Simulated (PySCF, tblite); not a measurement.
# C2H4AsO2−: a rotation path, then NMR shifts and spin-spin couplings on frames, part 2 of 2

tblite 0.8.0 and PySCF 2.14.0. Atoms count from 0.

**8. J couplings: image 4, B3LYP/pcSseg-1+pcJ-1**

Job settings and geometry (Å):

```
{"job": {"kind": "j", "xc": "B3LYP", "basis": "pcJ-1"}, "charge": -1, "multiplicity": 1}
O      0.852200     1.837500    -0.376800
C      1.190800     0.728200     0.055500
O      2.299000     0.178100     0.033700
C      0.015200    -0.154400     0.629900
As    -0.644300    -0.939300    -1.017200
H     -0.739600     0.452100     1.136800
H      0.413800    -0.919900     1.301700
H     -1.995900    -1.460600    -0.457900
H     -1.377600     0.284300    -1.476500
```

Method: B3LYP/pcJ-1 As:pcSseg-1 indirect spin-spin coupling, non-relativistic, gas phase.

The program printed:

```text
coarse grid: 37944 points
cycle   1  E = -2464.5427372034  dE = -1.633e-01  |g| = 1.358e+00  |ddm| = 2.704e+00
cycle   2  E = -2462.0336815104  dE =  2.509e+00  |g| = 2.973e+00  |ddm| = 1.026e+01
cycle   3  E = -2464.7095881216  dE = -2.676e+00  |g| = 5.808e-01  |ddm| = 1.018e+01
cycle   4  E = -2464.7984342446  dE = -8.885e-02  |g| = 1.981e-01  |ddm| = 7.632e-01
cycle   5  E = -2464.8048608866  dE = -6.427e-03  |g| = 1.286e-01  |ddm| = 2.478e-01
cycle   6  E = -2464.8075079337  dE = -2.647e-03  |g| = 6.181e-02  |ddm| = 1.302e-01
cycle   7  E = -2464.8081874416  dE = -6.795e-04  |g| = 1.437e-02  |ddm| = 5.597e-02
cycle   8  E = -2464.8082221305  dE = -3.469e-05  |g| = 4.302e-03  |ddm| = 1.409e-02
cycle   9  E = -2464.8082262379  dE = -4.107e-06  |g| = 1.329e-03  |ddm| = 4.573e-03
final grid: 79400 points
cycle  10  E = -2464.8082193392  dE =  5.007e-07  |g| = 2.073e-03  |ddm| = 2.952e-03
cycle  11  E = -2464.8082175519  dE =  1.787e-06  |g| = 3.604e-03  |ddm| = 4.215e-03
cycle  12  E = -2464.8082202160  dE = -2.664e-06  |g| = 4.276e-04  |ddm| = 2.683e-03
cycle  13  E = -2464.8082202462  dE = -3.018e-08  |g| = 9.002e-05  |ddm| = 3.870e-04
cycle  14  E = -2464.8082202476  dE = -1.465e-09  |g| = 8.274e-06  |ddm| = 7.017e-05
cycle  15  E = -2464.8082202476  dE = -7.276e-12  |g| = 3.707e-06  |ddm| = 9.140e-06
converged SCF energy = -2464.8082202476

Indirect spin-spin couplings (Hz)
  i      j    bonds     total        FC       PSO       DSO        SD
  0 O    1 C    1     27.903    17.578    10.897    -0.148    -0.424
  0 O    2 O    2     -4.743     0.614    -7.527    -0.040     2.210
  0 O    3 C    2    -10.282   -10.920     0.819    -0.011    -0.169
  0 O    5 H    3      0.069     0.006     0.125    -0.054    -0.008
  0 O    6 H    3     -1.223    -1.463     0.035     0.270    -0.064
  0 O    8 H    4     -0.397    -0.320     0.108    -0.220     0.035
  1 C    2 O    1     27.786    17.436    10.988    -0.146    -0.492
  1 C    3 C    1     37.967    37.530    -0.904     0.404     0.937
  1 C    5 H    2     -3.117    -3.258    -0.183     0.279     0.044
  1 C    6 H    2     -4.157    -4.254    -0.239     0.302     0.035
  1 C    7 H    3      6.913     7.396     0.155    -0.632    -0.006
  1 C    8 H    3      0.628     0.644    -0.170     0.172    -0.017
  2 O    3 C    2    -10.359   -11.031     0.861    -0.010    -0.179
  2 O    5 H    3     -1.512    -1.719     0.012     0.255    -0.060
  2 O    6 H    3     -0.242    -0.304     0.154    -0.081    -0.011
  3 C    5 H    1    143.028   140.571     0.794     1.278     0.384
  3 C    6 H    1    144.284   141.807     0.804     1.288     0.385
  3 C    7 H    2      0.462     0.517     0.118    -0.169    -0.004
  3 C    8 H    2     -0.546    -0.579     0.128    -0.117     0.022
  5 H    6 H    2     -5.567    -6.953     2.625    -1.484     0.245
  5 H    7 H    3      5.727     5.309    -0.282     0.645     0.055
  5 H    8 H    3      6.968     6.306    -0.454     1.051     0.065
  6 H    7 H    3      0.746     0.959     0.338    -0.568     0.016
  6 H    8 H    3     14.102    15.800     1.764    -3.469     0.007
  7 H    8 H    2    -13.529   -13.706     0.186    -0.125     0.116
```

Wall time 77 s (1 thread of Arm Neoverse V1, shared host); peak memory 0.82 GiB.

Key values: J(C3,H5) 143.7 Hz, J(C1,C3) 38.0 Hz, J(O0,C1) 27.8 Hz (means over like pairs).

**9. NMR shieldings: image 6, PBE0/pcSseg-1**

Job settings and geometry (Å):

```
{"job": {"kind": "nmr", "xc": "PBE0", "basis": "pcSseg-1", "pop": false}, "charge": -1, "multiplicity": 1}
O      1.165400     1.979800     0.239300
C      1.147100     0.762600     0.057800
O      1.940800     0.054500    -0.598200
C     -0.044800    -0.066200     0.648900
As    -0.528300    -1.072700    -0.942200
H     -0.841900     0.549700     1.075300
H      0.341900    -0.745800     1.415900
H     -1.932000    -1.528400    -0.444800
H     -1.234700     0.072500    -1.622500
```

Method: GIAO PBE0/pcSseg-1 NMR shielding, non-relativistic, gas phase.

The program printed:

```text
coarse grid: 37944 points
cycle   1  E = -2463.9730285883  dE = -1.556e-01  |g| = 1.258e+00  |ddm| = 2.846e+00
cycle   2  E = -2463.2350427424  dE =  7.380e-01  |g| = 2.168e+00  |ddm| = 5.031e+00
cycle   3  E = -2464.1885944783  dE = -9.536e-01  |g| = 3.006e-01  |ddm| = 4.537e+00
cycle   4  E = -2464.2042149127  dE = -1.562e-02  |g| = 1.558e-01  |ddm| = 4.183e-01
cycle   5  E = -2464.2075858160  dE = -3.371e-03  |g| = 8.716e-02  |ddm| = 1.879e-01
cycle   6  E = -2464.2089594296  dE = -1.374e-03  |g| = 1.928e-02  |ddm| = 7.871e-02
cycle   7  E = -2464.2090404090  dE = -8.098e-05  |g| = 5.076e-03  |ddm| = 2.005e-02
cycle   8  E = -2464.2090465253  dE = -6.116e-06  |g| = 1.377e-03  |ddm| = 5.912e-03
final grid: 79400 points
cycle   9  E = -2464.2090389885  dE =  1.794e-07  |g| = 1.735e-03  |ddm| = 3.334e-03
cycle  10  E = -2464.2090383807  dE =  6.078e-07  |g| = 2.450e-03  |ddm| = 3.510e-03
cycle  11  E = -2464.2090396353  dE = -1.255e-06  |g| = 3.979e-04  |ddm| = 1.947e-03
cycle  12  E = -2464.2090396649  dE = -2.959e-08  |g| = 6.019e-05  |ddm| = 3.837e-04
cycle  13  E = -2464.2090396656  dE = -6.380e-10  |g| = 1.147e-05  |ddm| = 5.421e-05
converged SCF energy = -2464.2090396656

GIAO shielding tensors (ppm)
atom      isotropic    diamagn.    paramagn.     s11        s22        s33       span
  0 O      -25.954     404.323    -430.277   -224.949    -81.123    228.211    453.159
  1 C       14.005     243.150    -229.146    -74.531     49.766     66.779    141.310
  2 O      -13.702     407.385    -421.087   -223.801    -65.654    248.350    472.152
  3 C      153.378     249.910     -96.532    114.619    158.157    187.358     72.739
  4 As    1738.922    2873.831   -1134.909   1573.767   1691.629   1951.368    377.601
  5 H       29.555      31.653      -2.097     24.343     28.234     36.089     11.746
  6 H       29.431      30.800      -1.369     27.311     27.380     33.603      6.292
  7 H       28.646      29.236      -0.590     21.834     24.320     39.783     17.949
  8 H       29.009      29.692      -0.683     22.200     25.316     39.511     17.311
```

Wall time 10 s (1 thread of Arm Neoverse V1, shared host); peak memory 0.67 GiB.

This run: δ C1 172.9, C3 33.5, O0 362.0, O2 349.8, H7 3.07, H8 2.71 ppm.

**10. Indirect couplings: image 6, B3LYP/pcSseg-1+pcJ-1**

Settings changed since step 9:

```diff
@@ -1,2 +1,2 @@
-{"job": {"kind": "nmr", "xc": "PBE0", "basis": "pcSseg-1", "pop": false}, "charge": -1, "multiplicity": 1}
+{"job": {"kind": "j", "xc": "B3LYP", "basis": "pcJ-1"}, "charge": -1, "multiplicity": 1}
 O      1.165400     1.979800     0.239300
```

Level: B3LYP/pcJ-1 As:pcSseg-1 indirect spin-spin coupling, non-relativistic, gas phase.

The program printed:

```text
coarse grid: 37944 points
cycle   1  E = -2464.5437554039  dE = -1.556e-01  |g| = 1.354e+00  |ddm| = 2.714e+00
cycle   2  E = -2462.6713215246  dE =  1.872e+00  |g| = 3.034e+00  |ddm| = 9.815e+00
cycle   3  E = -2464.7598818315  dE = -2.089e+00  |g| = 4.372e-01  |ddm| = 9.539e+00
cycle   4  E = -2464.7959180269  dE = -3.604e-02  |g| = 2.685e-01  |ddm| = 7.363e-01
cycle   5  E = -2464.8046631628  dE = -8.745e-03  |g| = 1.672e-01  |ddm| = 3.240e-01
cycle   6  E = -2464.8096583477  dE = -4.995e-03  |g| = 3.362e-02  |ddm| = 1.468e-01
cycle   7  E = -2464.8098813696  dE = -2.230e-04  |g| = 8.812e-03  |ddm| = 3.120e-02
cycle   8  E = -2464.8098979619  dE = -1.659e-05  |g| = 3.454e-03  |ddm| = 1.119e-02
cycle   9  E = -2464.8099008722  dE = -2.910e-06  |g| = 7.063e-04  |ddm| = 3.890e-03
final grid: 79400 points
cycle  10  E = -2464.8098598770  dE =  7.585e-08  |g| = 1.007e-03  |ddm| = 1.464e-03
cycle  11  E = -2464.8098595257  dE =  3.513e-07  |g| = 1.683e-03  |ddm| = 1.779e-03
cycle  12  E = -2464.8098600665  dE = -5.407e-07  |g| = 1.605e-04  |ddm| = 1.144e-03
cycle  13  E = -2464.8098600707  dE = -4.217e-09  |g| = 1.288e-05  |ddm| = 1.699e-04
cycle  14  E = -2464.8098600707  dE = -3.865e-11  |g| = 4.144e-06  |ddm| = 1.867e-05
converged SCF energy = -2464.8098600707

Indirect spin-spin couplings (Hz)
  i      j    bonds     total        FC       PSO       DSO        SD
  0 O    1 C    1     27.277    16.643    11.452    -0.140    -0.678
  0 O    2 O    2     -4.783     0.721    -7.356    -0.037     1.889
  0 O    3 C    2     -9.491    -9.812     0.602    -0.002    -0.278
  0 O    5 H    3      0.005    -0.004     0.099    -0.046    -0.044
  0 O    6 H    3     -0.352    -0.455    -0.004     0.182    -0.076
  0 O    8 H    4     -0.188    -0.047    -0.053    -0.032    -0.056
  1 C    2 O    1     28.970    18.575    10.846    -0.160    -0.291
  1 C    3 C    1     40.228    39.801    -0.922     0.405     0.944
  1 C    5 H    2     -2.907    -2.976    -0.193     0.235     0.026
  1 C    6 H    2     -4.994    -5.290    -0.145     0.356     0.085
  1 C    7 H    3      5.536     6.017     0.162    -0.633    -0.010
  1 C    8 H    3      1.333     1.270    -0.151     0.248    -0.034
  2 O    3 C    2     -9.480   -10.621     1.213    -0.018    -0.054
  2 O    5 H    3     -1.619    -1.910     0.074     0.287    -0.070
  2 O    6 H    3      0.018    -0.100     0.140    -0.002    -0.020
  2 O    7 H    4     -5.160    -5.451    -0.211     0.483     0.018
  3 C    5 H    1    145.337   142.942     0.757     1.262     0.376
  3 C    6 H    1    137.470   134.716     1.085     1.293     0.377
  3 C    7 H    2     -0.496    -0.406     0.051    -0.139    -0.002
  3 C    8 H    2      0.340     0.349     0.075    -0.103     0.019
  5 H    6 H    2     -8.746   -10.174     2.540    -1.387     0.275
  5 H    7 H    3      3.733     3.263    -0.293     0.701     0.062
  5 H    8 H    3      5.392     4.861    -0.308     0.783     0.056
  6 H    7 H    3      0.012     0.292     0.362    -0.653     0.011
  6 H    8 H    3     14.635    16.362     1.769    -3.501     0.005
  7 H    8 H    2    -12.689   -13.008     0.134     0.071     0.114
```

Wall time 79 s (1 thread of Arm Neoverse V1, shared host); peak memory 0.82 GiB.

This run: J(C3,H5) 141.4 Hz, J(C1,C3) 40.2 Hz, J(O0,C1) 28.1 Hz (means over like pairs).

**11. Nuclear shieldings: image 8, PBE0/pcSseg-1**

Job settings and geometry (Å):

```
{"job": {"kind": "nmr", "xc": "PBE0", "basis": "pcSseg-1", "pop": false}, "charge": -1, "multiplicity": 1}
O      1.650400     1.677900     0.757200
C      1.143000     0.787400     0.077000
O      1.495400     0.394700    -1.065000
C     -0.086800     0.002800     0.624800
As    -0.438900    -1.176600    -0.887500
H     -0.913400     0.673400     0.882400
H      0.189300    -0.548300     1.532200
H     -1.860300    -1.639000    -0.370400
H     -1.165000    -0.166400    -1.721400
```

Level: GIAO PBE0/pcSseg-1 NMR shielding, non-relativistic, gas phase.

The program printed:

```text
coarse grid: 37944 points
cycle   1  E = -2463.9816046548  dE = -1.569e-01  |g| = 1.249e+00  |ddm| = 2.870e+00
cycle   2  E = -2463.4042466632  dE =  5.774e-01  |g| = 2.021e+00  |ddm| = 4.275e+00
cycle   3  E = -2464.1952393383  dE = -7.910e-01  |g| = 2.952e-01  |ddm| = 3.690e+00
cycle   4  E = -2464.2085732093  dE = -1.333e-02  |g| = 1.562e-01  |ddm| = 3.700e-01
cycle   5  E = -2464.2122999452  dE = -3.727e-03  |g| = 7.422e-02  |ddm| = 1.832e-01
cycle   6  E = -2464.2132729271  dE = -9.730e-04  |g| = 1.696e-02  |ddm| = 6.904e-02
cycle   7  E = -2464.2133412427  dE = -6.832e-05  |g| = 3.539e-03  |ddm| = 1.768e-02
cycle   8  E = -2464.2133442779  dE = -3.035e-06  |g| = 9.068e-04  |ddm| = 4.358e-03
final grid: 79400 points
cycle   9  E = -2464.2133340298  dE =  1.046e-11  |g| = 1.055e-03  |ddm| = 2.728e-03
cycle  10  E = -2464.2133339018  dE =  1.280e-07  |g| = 1.330e-03  |ddm| = 2.140e-03
cycle  11  E = -2464.2133342661  dE = -3.643e-07  |g| = 2.288e-04  |ddm| = 1.122e-03
cycle  12  E = -2464.2133342758  dE = -9.667e-09  |g| = 3.287e-05  |ddm| = 2.067e-04
cycle  13  E = -2464.2133342760  dE = -1.551e-10  |g| = 1.061e-05  |ddm| = 3.266e-05
converged SCF energy = -2464.2133342760

GIAO shielding tensors (ppm)
atom      isotropic    diamagn.    paramagn.     s11        s22        s33       span
  0 O      -10.787     403.228    -414.015   -237.441    -66.791    271.871    509.312
  1 C       13.533     242.528    -228.995    -75.231     44.510     71.320    146.551
  2 O      -40.254     405.981    -446.235   -270.457    -52.939    202.635    473.092
  3 C      151.335     251.495    -100.161    102.702    159.180    192.122     89.421
  4 As    1819.325    2873.155   -1053.830   1675.016   1829.125   1953.834    278.817
  5 H       28.747      31.400      -2.654     24.059     27.542     34.639     10.580
  6 H       29.476      30.976      -1.500     25.704     28.239     34.485      8.781
  7 H       28.609      29.034      -0.425     21.896     23.895     40.036     18.141
  8 H       29.266      29.893      -0.627     22.437     24.965     40.398     17.961
```

It took 10 s on 1 thread of Arm Neoverse V1, shared host; peak memory 0.67 GiB.

In short: δ C1 173.4, C3 35.6, O2 376.3, O0 346.9, H7 3.11, H5 2.97 ppm.

**12. Indirect couplings: image 8, B3LYP/pcSseg-1+pcJ-1**

Settings changed since step 11:

```diff
@@ -1,2 +1,2 @@
-{"job": {"kind": "nmr", "xc": "PBE0", "basis": "pcSseg-1", "pop": false}, "charge": -1, "multiplicity": 1}
+{"job": {"kind": "j", "xc": "B3LYP", "basis": "pcJ-1"}, "charge": -1, "multiplicity": 1}
 O      1.650400     1.677900     0.757200
```

Level: B3LYP/pcJ-1 As:pcSseg-1 indirect spin-spin coupling, non-relativistic, gas phase.

The program printed:

```text
coarse grid: 37944 points
cycle   1  E = -2464.5518693454  dE = -1.573e-01  |g| = 1.346e+00  |ddm| = 2.732e+00
cycle   2  E = -2463.5206388962  dE =  1.031e+00  |g| = 2.500e+00  |ddm| = 5.830e+00
cycle   3  E = -2464.7821960011  dE = -1.262e+00  |g| = 3.719e-01  |ddm| = 5.396e+00
cycle   4  E = -2464.8054881317  dE = -2.329e-02  |g| = 2.061e-01  |ddm| = 5.350e-01
cycle   5  E = -2464.8108943461  dE = -5.406e-03  |g| = 1.223e-01  |ddm| = 2.533e-01
cycle   6  E = -2464.8135406633  dE = -2.646e-03  |g| = 2.657e-02  |ddm| = 1.093e-01
cycle   7  E = -2464.8136923746  dE = -1.517e-04  |g| = 6.854e-03  |ddm| = 2.627e-02
cycle   8  E = -2464.8137029393  dE = -1.056e-05  |g| = 2.102e-03  |ddm| = 7.310e-03
cycle   9  E = -2464.8137039599  dE = -1.021e-06  |g| = 3.743e-04  |ddm| = 2.624e-03
final grid: 79400 points
cycle  10  E = -2464.8136706149  dE = -4.694e-08  |g| = 4.363e-04  |ddm| = 1.575e-03
cycle  11  E = -2464.8136705812  dE =  3.376e-08  |g| = 6.152e-04  |ddm| = 6.610e-04
cycle  12  E = -2464.8136706458  dE = -6.465e-08  |g| = 1.135e-04  |ddm| = 3.911e-04
cycle  13  E = -2464.8136706479  dE = -2.088e-09  |g| = 2.137e-05  |ddm| = 9.615e-05
cycle  14  E = -2464.8136706480  dE = -6.958e-11  |g| = 9.282e-06  |ddm| = 2.200e-05
converged SCF energy = -2464.8136706480

Indirect spin-spin couplings (Hz)
  i      j    bonds     total        FC       PSO       DSO        SD
  0 O    1 C    1     27.353    16.542    11.646    -0.136    -0.699
  0 O    2 O    2     -4.546     1.124    -7.689    -0.034     2.053
  0 O    3 C    2     -6.903    -7.665     0.983     0.001    -0.223
  0 O    5 H    3     -0.103    -0.103     0.025     0.030    -0.055
  0 O    6 H    3     -0.097    -0.099     0.028     0.041    -0.067
  1 C    2 O    1     29.148    18.336    11.179    -0.168    -0.200
  1 C    3 C    1     41.954    41.452    -0.892     0.403     0.990
  1 C    5 H    2     -3.918    -4.208    -0.084     0.289     0.085
  1 C    6 H    2     -4.854    -5.181    -0.093     0.322     0.098
  1 C    7 H    3      4.051     4.505     0.160    -0.607    -0.007
  1 C    8 H    3      0.087     0.164    -0.127     0.073    -0.023
  2 O    3 C    2     -8.796    -9.714     1.066    -0.018    -0.130
  2 O    5 H    3     -0.288    -0.483     0.052     0.206    -0.063
  2 O    6 H    3     -0.675    -0.886     0.079     0.182    -0.051
  2 O    7 H    4    -12.470   -12.956    -0.094     0.540     0.040
  2 O    8 H    4     -1.795    -1.761     0.039    -0.098     0.025
  3 C    5 H    1    141.237   138.653     0.965     1.261     0.359
  3 C    6 H    1    135.729   133.005     1.106     1.268     0.351
  3 C    7 H    2      1.378     1.451    -0.004    -0.072     0.004
  3 C    8 H    2     -1.862    -1.887     0.134    -0.143     0.035
  5 H    6 H    2    -14.174   -15.657     2.416    -1.246     0.312
  5 H    7 H    3      2.718     2.263    -0.296     0.695     0.055
  5 H    8 H    3      7.814     7.226    -0.393     0.913     0.069
  6 H    7 H    3     -0.191    -0.129     0.223    -0.306     0.021
  6 H    8 H    3     10.945    12.614     1.741    -3.415     0.006
  7 H    8 H    2    -10.578   -10.898     0.092     0.114     0.113
```

It took 73 s on 1 thread of Arm Neoverse V1, shared host; peak memory 0.82 GiB.

In short: J(C3,H5) 138.5 Hz, J(C1,C3) 42.0 Hz, J(O0,C1) 28.3 Hz (means over like pairs).

**13. Run by run: NMR shifts**

Shifts (ppm) of some atoms, chosen among heavy atoms and hydrogens apart, with basis size and wall time:

```
  frame     C1    C3    H5    H8     O0     O2  As4  functions  time
image 0  173.5  35.7  2.97  2.45  376.3  347.0  169        129  12 s
image 2  173.1  32.1  3.25  2.96  352.8  367.3  208        129  10 s
image 4  171.1  31.5  2.56  3.39  349.8  352.1  284        129  10 s
image 6  172.9  33.5  2.16  2.71  362.0  349.8  250        129  10 s
image 8  173.4  35.6  2.97  2.45  346.9  376.3  169        129  10 s
```

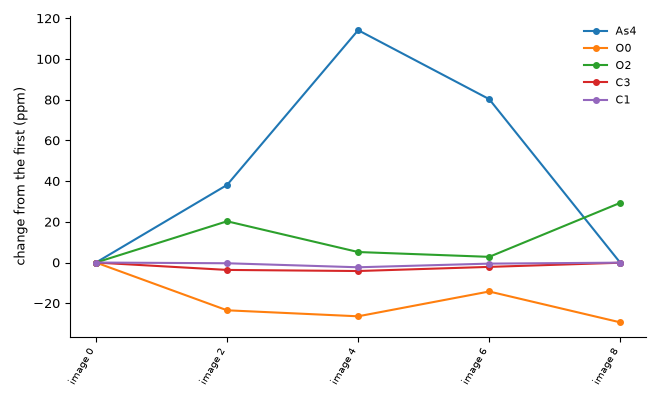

How five of the tabulated atoms move from run to run.

**14. Run by run: spin-spin couplings**

Couplings (Hz), each a mean over the pairs like the one named, with basis size and wall time:

```
  frame  C3–H5  C1–C3  O0–C1  H5–H6  H7–H8  O0–C3  H5–H7  functions  time
image 0  138.5   42.0   28.3  -14.2  -10.5   -7.9    5.3        189  76 s
image 2  140.3   41.5   28.1  -10.9  -11.9   -9.3    6.1        189  76 s
image 4  143.7   38.0   27.8   -5.6  -13.5  -10.3    6.9        189  77 s
image 6  141.4   40.2   28.1   -8.7  -12.7   -9.5    5.9        189  79 s
image 8  138.5   42.0   28.3  -14.2  -10.6   -7.8    5.3        189  73 s
```

**15. Summary of results**

What follows sums up all 2 parts.

| quantity | value |
| --- | --- |
| barrier | 0.281 eV (6.5 kcal/mol) at image 4 |
| end to end (GFN2-xTB) | 0.000 eV |
| ¹³C shifts against TMS (PBE0/pcSseg-1, image 0) | 173.5, 35.7 ppm |
| ¹H shifts against TMS (PBE0/pcSseg-1, image 0) | 3.11, 2.97, 2.45, 2.26 ppm |
| ¹⁷O shifts against H2O (PBE0/pcSseg-1, image 0) | 376.3, 347.0 ppm |
| ⁷⁵As shifts against AsH3 (PBE0/pcSseg-1, image 0) | 169 ppm |
| largest coupling of the table (B3LYP/pcSseg-1+pcJ-1, image 0) | ¹J(C,H) C3–H5, 141.3 Hz |
| range of the shift of As4 | 169 to 284 ppm |
| range of J(C3,H5), mean over like pairs | 138.5 to 143.7 Hz |

**Reading.** Along the band the dihedral turns by 180°, and the top (dihedral 268°) lies 6.5 kcal/mol above the start (GFN2-xTB, rough), so at room temperature this motion is fast. The top was not checked by a frequency run. Shifts at one fixed geometry are not the observed spectrum, which averages over the motion. In the first frame run (image 0): The widest tensor belongs to O2: span 510 ppm, with a paramagnetic part of -414 ppm. Of the pairs tabulated at B3LYP/pcSseg-1+pcJ-1, C3–H5 couples most strongly (141.3 Hz; Fermi contact 138.8 Hz). Across the 5 runs the shift of As4 moves most, between 169 (image 8) and 284 ppm (image 4). The coupling C3–H5, as a mean over pairs of its kind, runs from 138.5 Hz (image 8) to 143.7 Hz (image 4). Spin-orbit coupling is left out, which matters for shieldings and couplings at and beside the heavy atoms.
